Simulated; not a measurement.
# C2H8BGaO (SMILES C[B]([GaH2])CO): what the fields show

Input file:

```
crystal:
  periodic: [false, false, false]
  atoms:
    - {symbol: C, position_ang: [-1.591931, 1.241779, 0.046312]}
    - {symbol: B, position_ang: [-0.310618, 0.366307, 0.114925]}
    - {symbol: Ga, position_ang: [1.516773, 0.257916, 1.136749]}
    - {symbol: C, position_ang: [-0.086428, -0.893105, -0.798123]}
    - {symbol: O, position_ang: [1.295871, -1.273819, -0.604978]}
    - {symbol: H, position_ang: [-1.316759, 2.104374, -0.581069]}
    - {symbol: H, position_ang: [-2.458773, 0.772024, -0.428987]}
    - {symbol: H, position_ang: [-1.890530, 1.668808, 1.005821]}
    - {symbol: H, position_ang: [1.650973, -0.666803, 2.414813]}
    - {symbol: H, position_ang: [2.808618, 1.075399, 0.748026]}
    - {symbol: H, position_ang: [-0.761115, -1.686726, -0.441427]}
    - {symbol: H, position_ang: [-0.290866, -0.752285, -1.867379]}
    - {symbol: H, position_ang: [1.434775, -2.213859, -0.744693]}
basis:
  gaussian: {orbitals: def2-TZVPP}
hamiltonian: {xc: pbe0, dispersion: d4}
output: {orbitals: {seedname: orbitals}}
```

Command:

```sh
dft run in.yaml --threads 2 --pin off --events-out ev --progress --plain --max-ram 22528MiB --backend cuda --devices 0, --max-vram 18GiB
```

Geometry: PBE0-D4/def2-TZVP.

Level of theory: RKS PBE0-D4/def2-TZVPP.

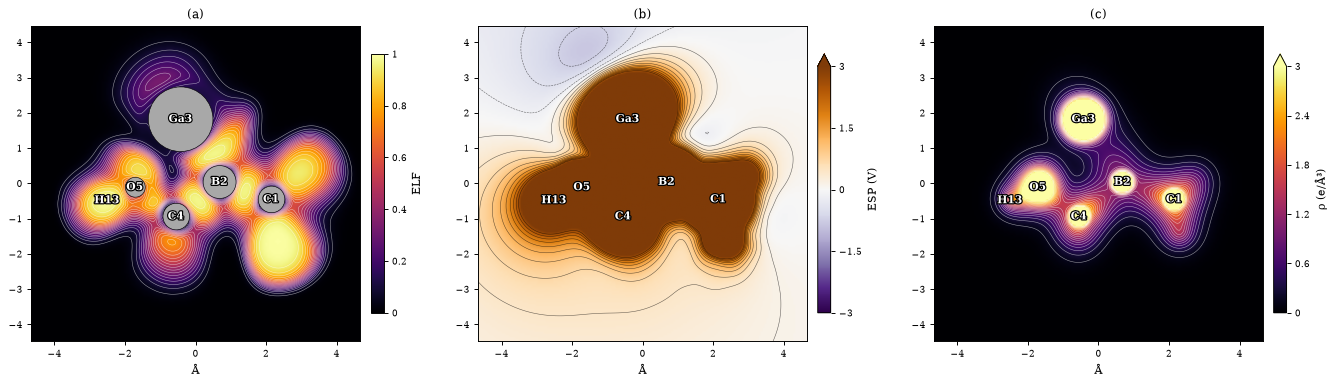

Figure 1. (a) electron localisation function; (b) electrostatic potential; (c) total electron density on the plane of atoms Ga3, B2 and C4. Grey discs cover the atomic cores in the ELF map.

Q: Interpret the plot.

A: Atoms in the plane: C, B, Ga, O and H.
C–O (1.45 Å): ρ is about 1.9 e/Å³ halfway, with its minimum of 1.6 e/Å³ about 0.5 Å from C; the ELF peaks at about 0.90 between the atoms: a polar covalent bond.
C–B (1.55 Å): ρ at the midpoint is about 1.5 e/Å³; the ELF peaks at about 0.95 between the atoms, as expected for a shared electron pair.
Ga–B (2.10 Å): the density is about 0.66 e/Å³ at the midpoint; the ELF peaks at about 0.95 in the valence shell of B, 0.8 Å from its nucleus, and is about 0.70 at the midpoint.
O–H (0.96 Å): ρ is about 3.9 e/Å³ halfway; the ELF climbs to about 1 towards the hydrogen, as it does in any bond to H; an ordinary covalent bond to hydrogen.
In this plane, outside the dense part of the molecule, the potential is most negative (−0.8 V) near H10, which lies off the plane.

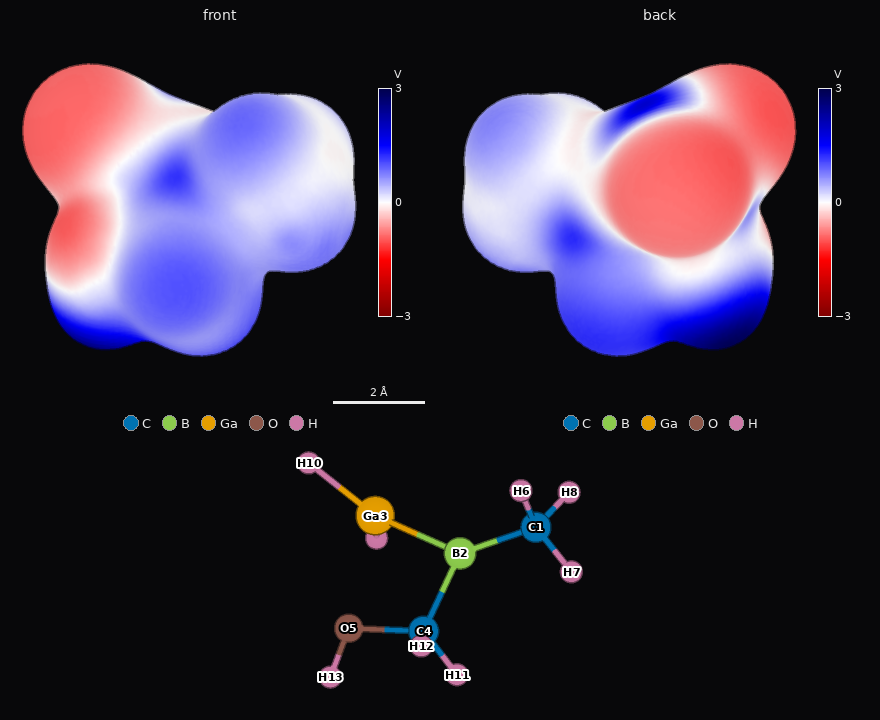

Figure 2. The electrostatic potential painted on the density surface at 0.002 e/bohr³, seen from the front and from behind; the colour scale runs from red (negative) to blue (positive). The bare structure is drawn below in the same view.

Q: Which sites attract a positive test charge, and which a negative one?

A: A positive charge is drawn to the negative regions and a negative charge to the positive ones. The most negative region (about −1.0 V) lies over O5, H9 and H10, the most positive (about +2.8 V) over H13.

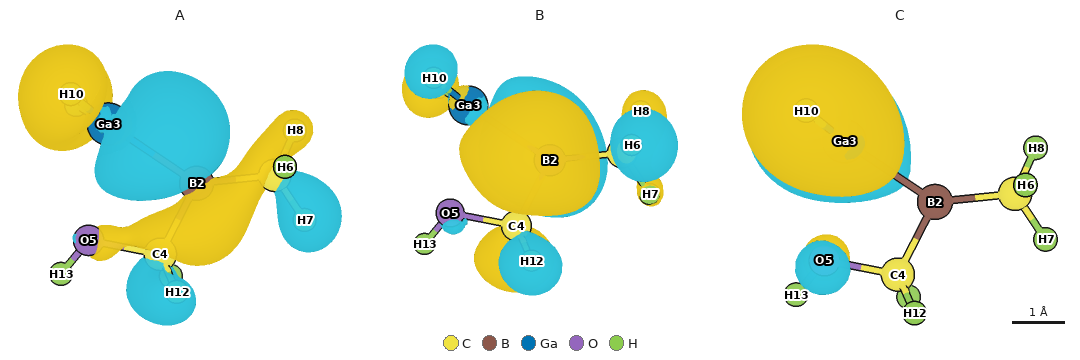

Figure 3. Three frontier orbitals at ±0.08 Å⁻³ᐟ² (yellow and cyan are the two phases), in no order.

Q: Order the three orbitals by energy and name them.

A: C is the HOMO−1 (−7.62 eV). By Hirshfeld shares it lies mainly on Ga3 (about 40 %), H9 (about 30 %) and H10 (about 30 %). A is the HOMO (−6.47 eV). It lies mainly on B2 (about 30 %), Ga3 (about 30 %), C4 (about 10 %), H9 (about 5 %) and H10 (about 5 %). B is the LUMO (−1.10 eV). It lies mainly on B2 (about 50 %), Ga3 (about 15 %), C4 (about 10 %) and C1 (about 10 %).

Q: What is the HOMO–LUMO gap?

A: 5.37 eV between the orbital energies.

The PBE0-D4/def2-TZVPP single point behind this (13 atoms in its input) took 2.5 s (wall time) on one NVIDIA H100 GPU, with 2 threads of AMD EPYC 7R13. The host and GPU were shared, so the time is rough. The program was a development build.
